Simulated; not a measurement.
A series of calculations on HfHCl$_{3}$F$_{2}$

**1. Relaxation**

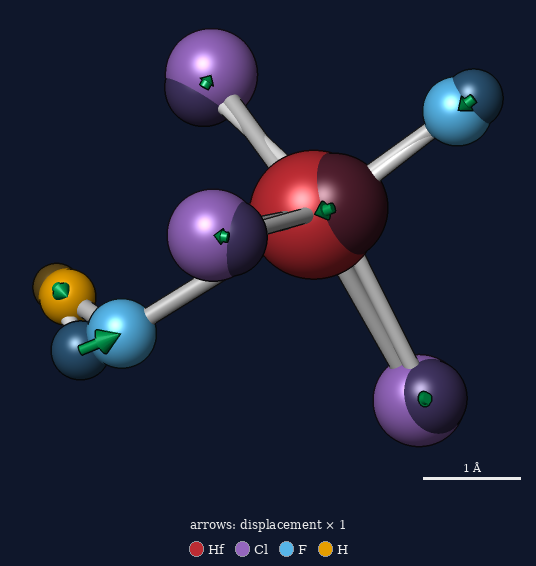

A relaxation of HfHCl3F2. The starting structure is drawn faded, the final one solid; green arrows show the displacements, at their true length. The two geometries are superimposed by the best rigid fit.

Style: ball-and-stick. Shown at a tilt.

The run was meant to prepare an end point of a later path (reaction) calculation, from a guessed geometry; whether the relaxed structure still is that end point isn't judged here.

Level of theory: RHF/def2-SVP.

The input:
```yaml
crystal:
  periodic: [false, false, false]
  atoms:
    - { symbol: Hf, position_ang: [-0.064909, 0.126313, -0.086699] }
    - { symbol: Cl, position_ang: [-0.073731, 0.203447, 2.39383] }
    - { symbol: Cl, position_ang: [2.072069, 0.375161, -1.046554] }
    - { symbol: F, position_ang: [-1.010537, 1.668676, -0.618579] }
    - { symbol: Cl, position_ang: [-1.285111, -1.670089, -0.998707] }
    - { symbol: F, position_ang: [1.431641, -2.274595, 1.34578] }
    - { symbol: H, position_ang: [1.246077, -1.995613, 2.19363] }
basis:
  gaussian: { orbitals: def2-SVP }
hamiltonian:
  xc: hf
relax:
  f_tol: 0.03
  max_steps: 50
```

Command:
```bash
dft run input.yaml --threads 2 --pin off --max-ram 3072MiB --backend cpu --events-out ev --progress --plain --runs-dir out
```

### Atoms of which element are displaced furthest, and by how much?

Fluorine: up to 0.50 Å, against 0.24 Å for hafnium.

### Describe the change and its energy.

After 7 geometry steps the energy has fallen by 6.21 kcal/mol. Largest force component: 1.2 eV/Å at the start, 0.023 eV/Å at the end. The largest move after the best rigid fit is that of F6, 0.50 Å. Largest moves by element: F 0.50 Å, Hf 0.24 Å, H 0.22 Å, Cl 0.16 Å. Among the contacts that change: Hf1–F6 3.171 → 2.447 Å, Hf1–H7 3.380 → 3.001 Å, Hf1–Cl2 2.482 → 2.402 Å, Hf1–Cl3 2.356 → 2.374 Å. New bonds form, among them: Hf1–F6 (3.17 → 2.45 Å). Bond angles that change, for instance: Cl2–Hf1–F4 104.8° → 99.3°, Cl3–Hf1–F4 104.7° → 100.6°, Cl3–Hf1–Cl5 113.1° → 116.8°.

Limits of the set-up: the start holds two separate molecules, 2.6 Å apart at their closest, whose relative position is a soft coordinate and is computed without a dispersion correction; Hartree-Fock leaves out electron correlation.

**2. Relaxation**

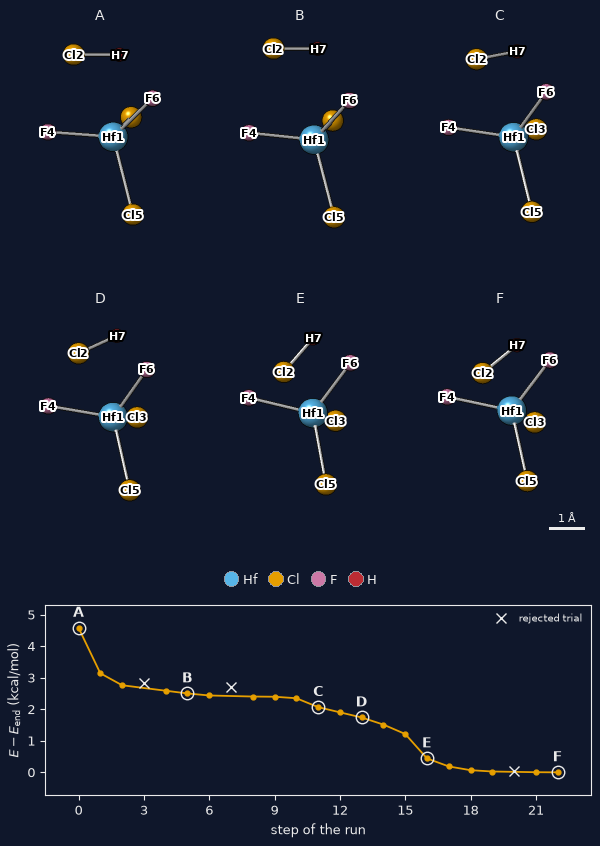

Frames of a relaxation of HfHCl$_{3}$F$_{2}$, marked on the history of the run. Style: ball-and-stick. Shown from a free direction.

The run was meant to prepare an end point of a later path (reaction) calculation, from a guessed geometry; whether the relaxed structure still is that end point isn't judged here.

Theory: RHF/def2-SVP.

Input
```yaml
crystal:
  periodic: [false, false, false]
  atoms:
    - { symbol: Hf, position_ang: [0.30831, -0.47332, -0.461382] }
    - { symbol: Cl, position_ang: [-0.017443, 0.054642, 3.209409] }
    - { symbol: Cl, position_ang: [2.138644, 0.192747, -1.786709] }
    - { symbol: F, position_ang: [-0.613201, 1.109769, 0.030744] }
    - { symbol: Cl, position_ang: [-1.197441, -1.78484, -1.712262] }
    - { symbol: F, position_ang: [1.026908, -1.619394, 0.94476] }
    - { symbol: H, position_ang: [0.669724, -1.046305, 2.958141] }
basis:
  gaussian: { orbitals: def2-SVP }
hamiltonian:
  xc: hf
relax:
  f_tol: 0.03
  max_steps: 50
output:
  orbitals: {}
```

Command:
```bash
dft run input.yaml --threads 2 --pin off --max-ram 3072MiB --backend cpu --events-out ev --progress --plain --runs-dir out
```

Question: What happens along the run?

Answer: Cl2 moves most after the best rigid fit: 1.08 Å. Largest moves by element: Cl 1.08 Å, F 0.89 Å, H 0.41 Å, Hf 0.28 Å. Some distances before and after: Hf1–Cl2 3.723 → 3.251 Å, Cl2–H7 1.322 → 1.276 Å, Hf1–F6 1.951 → 1.916 Å, Hf1–Cl5 2.356 → 2.374 Å. Bond angles that change, for instance: F4–Hf1–Cl5 107.0° → 113.3°, Cl3–Hf1–Cl5 110.8° → 106.2°, F4–Hf1–F6 118.8° → 115.1°. Over 19 accepted moves (22 points after the start) the energy falls by 4.58 kcal/mol. Largest force component: 1.2 eV/Å at the start, 0.0024 eV/Å at the end. The line search rejected the trial steps at points 3, 7, 20 of the run, counted from 0. The forces were under the threshold at step 6 (counted from 0), but the run went on from there. From step 0 to 5: Cl2 moves most (0.29 Å), energy −2.08 kcal/mol. From step 5 to 11: Cl2 moves most (0.46 Å), energy −0.43 kcal/mol. From step 11 to 13: Cl2 moves most (0.31 Å), energy −0.33 kcal/mol. From step 13 to 16: Cl2 moves most (0.58 Å), energy −1.30 kcal/mol. From step 16 to 22: H7 moves most (0.22 Å), energy −0.44 kcal/mol.

```tsv
step	E − E(0), kcal/mol	largest force component, eV/Å	note
0	0.00	1.2371	
1	-1.44	0.5964	
2	-1.82	0.4598	
3	-1.74	0.4079	rejected
4	-1.99	0.1504	
5	-2.08	0.0672	
6	-2.14	0.0086	
7	-1.88	0.6157	rejected
8	-2.18	0.0799	
9	-2.18	0.2431	
10	-2.23	0.1952	
11	-2.51	0.0374	
12	-2.68	0.1962	
13	-2.84	0.6626	
14	-3.07	0.9030	
15	-3.37	0.8225	
16	-4.14	0.5003	
17	-4.40	0.2930	
18	-4.51	0.1032	
19	-4.56	0.0678	
20	-4.53	0.0837	rejected
21	-4.58	0.0342	
22	-4.58	0.0024
```

Limits of the set-up: Hartree-Fock leaves out electron correlation.

**3. Path**

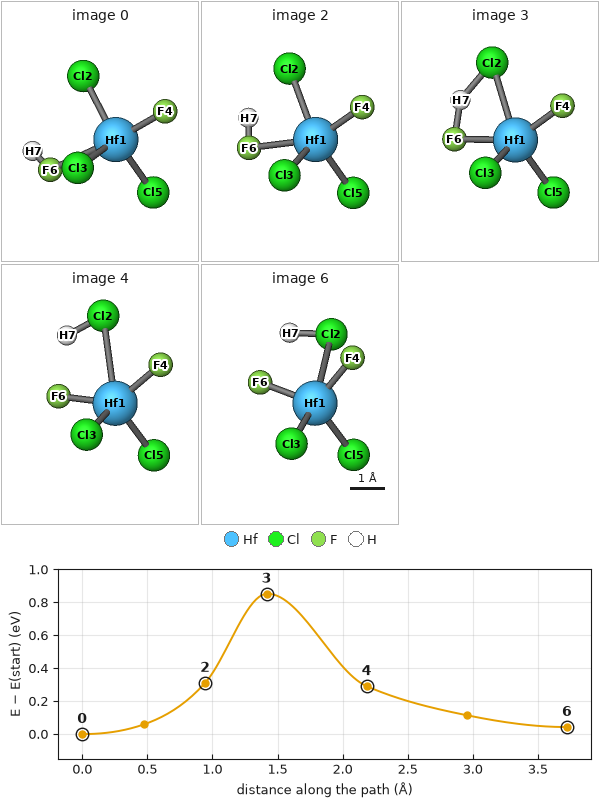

A search for the minimum-energy path of HfHCl$_{3}$F$_{2}$, made up at the start of HfCl3F and HF by the nudged elastic band. Images are numbered from 0 (start) to 6 (end). A ball-and-stick model, seen at a tilt.

Method: RHF/def2-SVP. Run with 5 movable images; climbing image; force threshold 0.05 eV/Å; iteration limit 60; starting path through a guess of the saddle point.

What happens along the path, and what is the barrier?

Answer. A hydrogen atom shifts from one atom to another. Breaking: F6–H7 (0.91 → 1.22 at the top → 2.61 Å). Forming: Cl2–H7 (2.76 → 1.48 at the top → 1.28 Å). Forward barrier 0.85 eV, backward barrier 0.81 eV, with image 3 at the top; the reaction energy is +0.04 eV. The band converged in 11 iterations, with a climbing image at the top. At the top, the vibrational analysis gives one imaginary mode (1209i cm⁻¹), as a transition state must have.

Limits of the set-up: Hartree-Fock leaves out electron correlation.

The run took 2.3 min on 2 threads of Intel(R) Xeon(R) Platinum 8488C (Sapphire Rapids), with other jobs on the host, peak memory 0.31 GiB.
